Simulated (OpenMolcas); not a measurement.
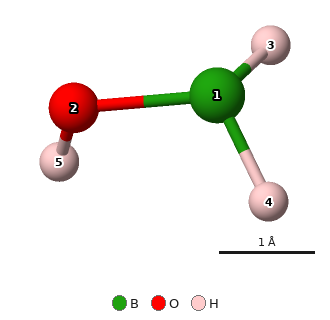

The input geometry (ball-and-stick view, seen at a tilt; atoms are numbered from 1 in the order of the input). Bond lengths as drawn: B–H 1.27 Å, B–O 1.53 Å and H–O 0.96 Å.

**BH$_{3}$O (charge −1): single-point calculation (part 1 of 2)**

BH$_{3}$O, charge −1, multiplicity 2, computed with MRCI/STO-3G (OpenMolcas 26.06).

The geometry comes from this level: GFN2-xTB.

### The input
```
&GATEWAY
BASLIB=$CurrDir
COORD
5
bohr
B     -1.05550653    -0.44257386     0.34075541
O      0.48210693     1.99303745     0.52953905
H      0.06364598    -2.28152304     1.38902429
H     -1.55592490    -1.00180051    -1.93254732
H      2.06567852     1.73285996    -0.32679034
BASIS=STO-3G
GROUP=NoSym
&SEWARD
&RASSCF
FILEORB=$CurrDir/step2.RasOrb
SPIN=2
NACTEL=3 0 0
INACTIVE=7
RAS2=3
ORBLISTING=Nothing
&MOTRA
LUMORB
FROZEN=2
&GUGA
ELECTRONS=13
SPIN=2
INACTIVE=5
ACTIVE=3
CIALL=1
&MRCI
SDCI
```

Machine: 1 thread of Arm Neoverse V1, 112 GiB of memory available, shared host.

Run as:
```bash
export MOLCAS_MEM=1860
pymolcas step5.inp > step5.log
```

### Output
```
--- Start Module: gateway ---

                                              &GATEWAY

                       available to each process: 1.9 GB of memory, 1 thread

 Basis Set     1 Label: B.STO-3G
 Basis set is read from library:.
 basistype.tbl is not found

 Basis Set     2 Label: O.STO-3G
 Basis set is read from library:.
 basistype.tbl is not found

 Basis Set     3 Label: H.STO-3G
 Basis set is read from library:.
 basistype.tbl is not found

++    Symmetry information:
      ---------------------

                    Character Table for C1

                             E
                    a        1  x, y, xy, Rz, z, xz, Ry, yz, Rx, I
--

++    Basis set information:
      ----------------------

      Basis set label: B.STO-3G.........

      Electronic valence basis set:
      ------------------
      Associated Effective Charge   5.000000 au
      Associated Actual Charge      5.000000 au
      Nuclear Model: Point charge

      Shell  nPrim  nBasis  Cartesian Spherical Contaminant
         s       6       2        X
         p       3       1        X

      Basis set label: O.STO-3G.........

      Electronic valence basis set:
      ------------------
      Associated Effective Charge   8.000000 au
      Associated Actual Charge      8.000000 au
      Nuclear Model: Point charge

      Shell  nPrim  nBasis  Cartesian Spherical Contaminant
         s       6       2        X
         p       3       1        X

      Basis set label: H.STO-3G.........

      Electronic valence basis set:
      ------------------
      Associated Effective Charge   1.000000 au
      Associated Actual Charge      1.000000 au
      Nuclear Model: Point charge

      Shell  nPrim  nBasis  Cartesian Spherical Contaminant
         s       3       1        X
--

++    Molecular structure info:
      -------------------------

                    ************************************************
                    **** Cartesian Coordinates / bohr, angstrom ****
                    ************************************************

     Center  Label                x              y              z                     x              y              z
        1      B1              -1.055507      -0.442574       0.340755             -0.558550      -0.234200       0.180320
        2      O2               0.482107       1.993037       0.529539              0.255120       1.054670       0.280220
        3      H3               0.063646      -2.281523       1.389024              0.033680      -1.207330       0.735040
        4      H4              -1.555925      -1.001801      -1.932547             -0.823360      -0.530130      -1.022660
        5      H5               2.065679       1.732860      -0.326790              1.093110       0.916990      -0.172930

                    ***************************************
                    *    InterNuclear Distances / bohr    *
                    ***************************************

               1 B1            2 O2            3 H3            4 H4            5 H5
    1 B1       0.000000
    2 O2       2.886537        0.000000
    3 H3       2.394390        4.380147        0.000000
    4 H4       2.393963        4.380011        3.910695        0.000000
    5 H5       3.862632        1.818981        4.802856        4.813817        0.000000

                    *******************************************
                    *    InterNuclear Distances / angstrom    *
                    *******************************************

               1 B1            2 O2            3 H3            4 H4            5 H5
    1 B1       0.000000
    2 O2       1.527490        0.000000
    3 H3       1.267057        2.317874        0.000000
    4 H4       1.266831        2.317802        2.069451        0.000000
    5 H5       2.044017        0.962563        2.541562        2.547362        0.000000

                    **************************************
                    *    Valence Bond Angles / degree    *
                    **************************************
                          Atom centers                 Phi
                      2 O2       1 B1       3 H3       111.74
                      2 O2       1 B1       4 H4       111.75
                      3 H3       1 B1       4 H4       109.51
                      1 B1       2 O2       5 H5       108.20

           ***************************************************************
           *              Valence Dihedral Angles / degree               *
           ***************************************************************
                    Atom centers                       Phi1     Phi2     Theta
           3 H3       1 B1       2 O2       5 H5        111.74   108.20    61.11
           4 H4       1 B1       2 O2       5 H5        111.75   108.20   -62.00
--

            Nuclear Potential Energy             28.05131314 au

--- Stop Module: gateway /rc=_RC_ALL_IS_WELL_ ---

--- Start Module: seward ---

                                              &SEWARD

                       available to each process: 1.9 GB of memory, 1 thread

               SEWARD will generate:
                  Multipole Moment integrals up to order  2
                  Kinetic Energy integrals
                  Nuclear Attraction integrals (point charge)
                  One-Electron Hamiltonian integrals
                  Velocity integrals
                  Orbital angular momentum around ( -0.1109   0.8473   0.3778 )
                  Velocity quadrupole around ( -0.1109   0.8473   0.3778 )
                  Two-Electron Repulsion integrals

                   Integrals are discarded if absolute value <: 1.00E-14
                   Integral cutoff threshold is set to       <: 1.00E-16

            Nuclear Potential Energy             28.05131314 au

      Basis set specifications :
      Symmetry species         a
      Basis functions           13

--- Stop Module: seward /rc=_RC_ALL_IS_WELL_ ---

--- Start Module: rasscf ---

                                              &RASSCF

                       available to each process: 1.9 GB of memory, 1 thread

      Header of the ONEINT file:
      --------------------------

      OrdInt status: non-squared

      Cartesian coordinates in angstrom:
      -----------------------------------------------------
      No.  Label        X            Y            Z
      -----------------------------------------------------
       1   B1        -0.55855000  -0.23420000   0.18032000
       2   O2         0.25512000   1.05467000   0.28022000
       3   H3         0.03368000  -1.20733000   0.73504000
       4   H4        -0.82336000  -0.53013000  -1.02266000
       5   H5         1.09311000   0.91699000  -0.17293000
      -----------------------------------------------------
      Nuclear repulsion energy =   28.05131314

++    Wave function specifications:
      -----------------------------

      Number of closed shell electrons          14
      Number of electrons in active shells       3
      Max number of holes in RAS1 space          0
      Max nr of electrons in RAS3 space          0
      Number of inactive orbitals                7
      Number of active orbitals                  3
      Number of secondary orbitals               3
      Spin quantum number                      0.5
      State symmetry                             1
--

++    Orbital specifications:
      -----------------------

      Symmetry species                           1
                                                 a
      Frozen orbitals                            0
      Inactive orbitals                          7
      Active orbitals                            3
      RAS1 orbitals                              0
      RAS2 orbitals                              3
      RAS3 orbitals                              0
      Secondary orbitals                         3
      Deleted orbitals                           0
      Number of basis functions                 13
--

++    CI expansion specifications:
      ----------------------------

      Number of CSFs                             8
      Number of determinants                     9
      Number of root(s) required                 1
      Root chosen for geometry opt.              1
      CI root used                               1

      highest root included in the CI            1
      max. size of the explicit Hamiltonian      8
--

++    Optimization specifications:
      ----------------------------

      RASSCF algorithm: Conventional
      Maximum number of macro iterations       200
      Maximum number of SX iterations          100
      Threshold for RASSCF energy            1.000E-08
      Threshold for max MO rotation          1.000E-01
      Threshold for max BLB element          1.000E-04
      Level shift parameter                  5.000E-01
      Make Quasi-Newton update
--

      The MO-coefficients are taken from the file:
      step2.RasOrb
      Title: RASSCF average (pseudo-natural) orbitals

      Total molecular charge   -1.00

      ************************************************************************************************************************
      *                                            Wave function control section                                             *
      ************************************************************************************************************************

                                         RASSCF iterations: Energy and convergence statistics
                                         ----------------------------------------------------

          iter iter root      energy       change     param      element    value   shift minimum  type update hh:mm:ss
 Nr of preliminary CI iterations:   1
        1   1    3    1   -99.75475163    0.00E+00  -1.05E-05    3  10 1 -2.14E-06   0.10   0.00    SX    NO    0:00:00
        2   1    3    1   -99.75475163   -2.94E-11  -5.29E-06    3  10 1 -1.24E-06   0.10   0.00    SX    NO    0:00:00
        3   1    2    1   -99.75475163   -9.24E-12  -3.02E-06    6  10 1  7.29E-07   0.10   0.00    SX    NO    0:00:00
        4   1    2    1   -99.75475163   -3.01E-12  -1.76E-06    6  10 1  4.37E-07   0.10   0.00    SX    NO    0:00:00
      Convergence after  4 iterations
        5   1    2    1   -99.75475163   -1.26E-12  -1.76E-06    6  10 1  2.62E-07   0.10   0.00    SX    NO    0:00:00

      ************************************************************************************************************************
                                                      Wave function printout:
                       occupation of active orbitals, and spin coupling of open shells (u,d: Spin up or down)
      ************************************************************************************************************************

      Note: transformation to natural orbitals
      has been made, which may change the order of the CSFs.

      printout of CI-coefficients larger than  0.05 for root  1
      energy=     -99.754752
      conf/sym  111     Coeff  Weight
             1  2u0  -0.99340 0.98684
             8  0u2  -0.11173 0.01248

      Natural orbitals and occupation numbers for root  1
      sym 1:   1.974292   0.999611   0.026097

      ************************************************************************************************************************
      *                                                    Final results                                                     *
      ************************************************************************************************************************

++    Final optimization conditions:
      ------------------------------

      Average CI energy                             -99.75475163
      RASSCF energy for state  1                    -99.75475163
      Super-CI energy                                -0.00000000
      RASSCF energy change                           -0.00000000
      Max change in MO coefficients              -2.102E-06
      Max non-diagonal density matrix element    -1.762E-06
      Maximum BLB matrix element                  2.620E-07
      (orbital pair   6,  10 in symmetry   1)
      Norm of electronic gradient            4.568E-07
--

      Final state energy(ies):
      ------------------------

::    RASSCF root number  1 Total energy:    -99.75475163
      Von Neumann Entropy (Root   1) =  0.60019

      Mulliken population analysis for root number:  1
      -----------------------------------------------

++    Molecular charges:
      ------------------

      Mulliken charges per centre
      ---------------------------

                B1      O2      H3      H4      H5
      Total    5.0784  8.4564  1.2625  1.2625  0.9402

      N-E     -0.0784 -0.4564 -0.2625 -0.2625  0.0598

      Total electronic charge=   17.000000

      Total            charge=   -1.000000
--

      Expectation values of various properties for root number:  1
      -----------------------------------------------------------

++    Molecular properties:
      ---------------------

      Charge (e):
                      =   -1.0000
      Dipole Moment (debye):
      Origin of the operator (angstrom)=   -0.0587    0.4484    0.1999
                   X=  1.5881E+00               Y=  2.2322E+00               Z=  9.3901E-02           Total=  2.7411E+00
      Center of Charge (angstrom)
                     X=   -0.38934125               Y=   -0.01634779               Z=    0.18037038
      Quadrupole Moment (debye*angstrom):
      Origin of the operator (angstrom)=   -0.0587    0.4484    0.1999
                  XX= -1.3505E+01              XY= -1.5907E+00              XZ= -1.5041E+00              YY= -1.8765E+01
                  YZ= -5.3689E-01              ZZ= -1.4827E+01
      In traceless form (debye*angstrom)
                  XX=  3.2906E+00              XY= -2.3860E+00              XZ= -2.2561E+00              YY= -4.5986E+00
                  YZ= -8.0534E-01              ZZ=  1.3080E+00
--

      Mulliken spin population analysis for root number:  1
      ---------------------------------------------------

++    Molecular charges:
      ------------------

      Mulliken spin population per centre
      ---------------------------

                B1      O2      H3      H4      H5
      Total    0.9598 -0.0030  0.0085  0.0086  0.0261

      Total electronic spin=    1.000000
--

      Average orbitals are written to the RASORB file
      Natural orbitals for root   1 are written to the RASORB.1 file
      Spin density orbitals for root   1 are written to the SPDORB.1 file

--- Stop Module: rasscf /rc=_RC_ALL_IS_WELL_ ---

--- Start Module: motra ---

                                               &MOTRA

                       available to each process: 1.9 GB of memory, 1 thread

      *** WARNING: Default frozen orbitals is overwritten by user input.
      *** Default values:   2

      Header of the integral files:

      Header of MO coefficients source file:
      * RASSCF average (pseudo-natural) orbitals

      Cartesian coordinates in angstrom:
      -----------------------------------------------------
      No.  Label        X            Y            Z
      -----------------------------------------------------
       1   B1        -0.55855000  -0.23420000   0.18032000
       2   O2         0.25512000   1.05467000   0.28022000
       3   H3         0.03368000  -1.20733000   0.73504000
       4   H4        -0.82336000  -0.53013000  -1.02266000
       5   H5         1.09311000   0.91699000  -0.17293000
      -----------------------------------------------------
      Nuclear repulsion energy =   28.05131314
```

Cost: the OpenMolcas run behind this (5 atoms in its input) took 1.9 s on one thread of Arm Neoverse V1. The machine was shared, so the time is rough.
